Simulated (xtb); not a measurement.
## Run report: C3H6As, energy and gradient calculation

- system: C3H6As, multiplicity 4, SMILES C=CC[AsH]
- method: GFN0-xTB (xtb 6.7.1)

The geometry is that of the parent species in another charge or spin state. The geometry comes from this level: GFN2-xTB.

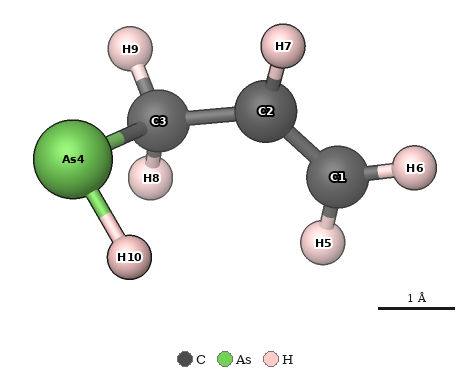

**Figure 1.** The input geometry (ball-and-stick view, seen at a tilt; atoms are numbered from 1 in the order of the input). Bond lengths as drawn: As–C 2.00 Å, As–H 1.51 Å, C–C 1.32 to 1.48 Å and C–H 1.08 to 1.09 Å.

## Input file (coord)
```
$coord
     -1.657006352378      2.337364449027     -0.404193520796  c
     -0.031274967363      1.013800271339      0.956088035493  c
      0.221211340149     -1.776607118806      0.863453660864  c
      3.394326065053     -2.719485968688     -0.954689638161  as
     -2.977225714825      1.433886388844     -1.665283352804  h
     -1.748015562540      4.367459430190     -0.302564049814  h
      1.274828140934      1.975274026288      2.208617408156  h
     -1.397301291071     -2.627078361193     -0.093711518520  h
      0.343892360159     -2.558859248095      2.770999902845  h
      2.576565981882     -1.445734971645     -3.378735824525  h
$end
```

Run on 1 thread of Intel Xeon (Emerald Rapids), 360 GiB of memory available, shared host.

Command:
```bash
xtb coord -u 3 --json --gfn 0 --grad --parallel 1 > xtb.out 2> xtb.err
```

## The program's output
```
* xtb version 6.7.1
   ID    Z sym.   atoms
    1    6 c      1-3
    2   33 as     4
    3    1 h      5-10

           -------------------------------------------------
          |                Calculation Setup                |
           -------------------------------------------------

          program call               : xtb coord -u 3 --json --gfn 0 --grad --parallel 1
          coordinate file            : coord
          omp threads                :                     1

           -------------------------------------------------
          |                 G F N 0 - x T B                 |
           -------------------------------------------------

      * Hamiltonian:
        H0-scaling (s, p, d)           2.000000    2.486800    2.270000
        zeta-weighting                 1.000000
      * Dispersion:
        s8                             2.850000
        a1                             0.800000
        a2                             4.600000
        s9                             0.000000
      * Repulsion:
        kExp                           1.500000
        rExp                           1.000000
      * Coulomb:
        alpha                          0.000000
        third order                    atomic
        anisotropic                    false
      * Polar bond correction:
        rad-shift                      0.053700
        strength                      -0.012900
        en-exp                         3.484700
        en-scale                       0.509700

          ...................................................
          :                      SETUP                      :
          :.................................................:
          :  # basis functions                  34          :
          :  # atomic orbitals                  33          :
          :  # shells                           21          :
          :  # electrons                        23          :
          :  electronic temp.          300.0000000     K    :
          :  accuracy                    1.0000000          :
          :  -> integral cutoff          0.2500000E+02      :
          :  -> integral neglect         0.1000000E-07      :
          ...................................................
  Checking positiv definite overlap ...  done.

         #    Occupation            Energy/Eh            Energy/eV
      -------------------------------------------------------------
         1        2.0000           -0.6393950             -17.3988
       ...           ...                  ...                  ...
         7        2.0000           -0.5078929             -13.8205
         8        2.0000           -0.4919662             -13.3871
         9        2.0000           -0.4843559             -13.1800
        10        2.0000           -0.4611086             -12.5474
        11        1.0000           -0.4229813             -11.5099
        12        1.0000           -0.3622449              -9.8572
        13        1.0000           -0.2614892              -7.1155 (HOMO)
        14                         -0.2149351              -5.8487 (LUMO)
        15                         -0.1526568              -4.1540
        16                         -0.1417934              -3.8584
        17                         -0.1320672              -3.5937
        18                         -0.1126393              -3.0651
       ...                                ...                  ...
        33                          1.1587718              31.5318
      -------------------------------------------------------------
                  HL-Gap            0.0465541 Eh            1.2668 eV
             Fermi-level            0.0000000 Eh            0.0000 eV

 EHT (total)                   0 d,  0 h,  0 min,  0.002 sec
 EHT setup                      ...        0 min,  0.000 sec (  3.112%)
 Coordination number            ...        0 min,  0.000 sec (  1.201%)
 EEQ model density              ...        0 min,  0.000 sec (  1.706%)
 D4 Dispersion                  ...        0 min,  0.000 sec (  4.232%)
 Integral evaluation            ...        0 min,  0.001 sec ( 29.974%)
 Cholesky factorization         ...        0 min,  0.000 sec (  1.387%)
 Zeroth order Hamiltonian       ...        0 min,  0.000 sec ( 10.459%)
 Gradient calculation           ...        0 min,  0.001 sec ( 43.945%)

         :::::::::::::::::::::::::::::::::::::::::::::::::::::
         ::                     SUMMARY                     ::
         :::::::::::::::::::::::::::::::::::::::::::::::::::::
         :: total energy             -11.904267736467 Eh    ::
         :: gradient norm              0.214622625937 Eh/a0 ::
         :: HOMO-LUMO gap              1.266800355909 eV    ::
         ::.................................................::
         :: H0 energy                -12.063637462539 Eh    ::
         :: repulsion energy           0.176108200251 Eh    ::
         :: electrostat energy        -0.014285671122 Eh    ::
         :: -> Gsolv                   0.000000000000 Eh    ::
         ::    -> Gsasa                0.000000000000 Eh    ::
         ::    -> Gshift               0.000000000000 Eh    ::
         :: dispersion energy         -0.002452803057 Eh    ::
         :: short-range corr.          0.000000000000 Eh    ::
         :: add. restraining           0.000000000000 Eh    ::
         :: total charge              -0.000000000000 e     ::
         :::::::::::::::::::::::::::::::::::::::::::::::::::::

           -------------------------------------------------
          |                Property Printout                |
           -------------------------------------------------

    * Orbital Energies and Occupations

         #    Occupation            Energy/Eh            Energy/eV
      -------------------------------------------------------------
         1        2.0000           -0.6393950             -17.3988
         2        2.0000           -0.6303136             -17.1517
         3        2.0000           -0.6114642             -16.6388
         4        2.0000           -0.5932215             -16.1424
         5        2.0000           -0.5574612             -15.1693
         6        2.0000           -0.5312820             -14.4569
         7        2.0000           -0.5078929             -13.8205
         8        2.0000           -0.4919662             -13.3871
         9        2.0000           -0.4843559             -13.1800
        10        2.0000           -0.4611086             -12.5474
        11        1.0000           -0.4229813             -11.5099
        12        1.0000           -0.3622449              -9.8572
        13        1.0000           -0.2614892              -7.1155 (HOMO)
        14                         -0.2149351              -5.8487 (LUMO)
        15                         -0.1526568              -4.1540
        16                         -0.1417934              -3.8584
        17                         -0.1320672              -3.5937
        18                         -0.1126393              -3.0651
        19                         -0.0899799              -2.4485
        20                         -0.0802843              -2.1846
        21                         -0.0783655              -2.1324
        22                         -0.0107970              -0.2938
        23                          0.0469483               1.2775
        24                          0.0871559               2.3716
       ...                                ...                  ...
        33                          1.1587718              31.5318
      -------------------------------------------------------------
                  HL-Gap            0.0465541 Eh            1.2668 eV
             Fermi-level            0.0000000 Eh            0.0000 eV

     #   Z          covCN         q      C6AA      α(0)
     1   6 c        2.837    -0.359    40.418    10.385
     2   6 c        2.960    -0.058    31.008     9.105
     3   6 c        3.747    -0.141    26.046     7.366
     4  33 as       1.963    -0.065   257.291    29.805
     5   1 h        0.926     0.151     1.385     1.840
     6   1 h        0.926     0.148     1.405     1.854
     7   1 h        0.925     0.096     1.817     2.108
     8   1 h        0.925     0.087     1.911     2.162
     9   1 h        0.925     0.081     1.969     2.194
    10   1 h        0.970     0.060     2.190     2.313

 Mol. C6AA /au·bohr⁶  :       1672.145763
 Mol. C8AA /au·bohr⁸  :      67124.908538
 Mol. α(0) /au        :         69.132020

Wiberg/Mayer (AO) data.
largest (>0.10) Wiberg bond orders for each atom

 ---------------------------------------------------------------------------
     #   Z sym  total        # sym  WBO       # sym  WBO       # sym  WBO
 ---------------------------------------------------------------------------
     1   6 c    3.511 --     2 c    1.215     6 h    0.978     5 h    0.976
                             4 as   0.195     3 c    0.129
     2   6 c    3.747 --     3 c    1.232     1 c    1.215     7 h    0.969
                             4 as   0.317
     3   6 c    3.921 --     2 c    1.232     9 h    0.950     8 h    0.948
                             4 as   0.634     1 c    0.129
     4  33 as   2.146 --    10 h    0.941     3 c    0.634     2 c    0.317
                             1 c    0.195
     5   1 h    0.985 --     1 c    0.976
     6   1 h    0.988 --     1 c    0.978
     7   1 h    0.984 --     2 c    0.969
     8   1 h    0.981 --     3 c    0.948
     9   1 h    1.008 --     3 c    0.950
    10   1 h    0.976 --     4 as   0.941
 ---------------------------------------------------------------------------

Topologies differ in total number of bonds
Writing topology from bond orders to xtbtopo.mol

 dipole moment from electron density (au)
     X       Y       Z
   0.1926  -0.8132   0.2042  total (Debye):    2.187

           -------------------------------------------------
          | TOTAL ENERGY              -11.904267736467 Eh   |
          | GRADIENT NORM               0.214622625937 Eh/α |
          | HOMO-LUMO GAP               1.266800355909 eV   |
           -------------------------------------------------

------------------------------------------------------------------------
------------------------------------------------------------------------
 total:
 *  cpu-time:     0 d,  0 h,  0 min,  0.012 sec
 * ratio c/w:     1.000 speedup
 SCF:
 *  cpu-time:     0 d,  0 h,  0 min,  0.002 sec
 * ratio c/w:     0.999 speedup
```

## Standard error
```
normal termination of xtb
```

## Results in brief

```tsv
quantity	value
outcome	converged
electrons treated	23
total energy	−11.904268 hartree
dispersion energy	−0.002453 hartree
basis functions	34
largest force	7.619 eV/Å
dipole moment	2.19 D
peak memory	0.068 GiB
```
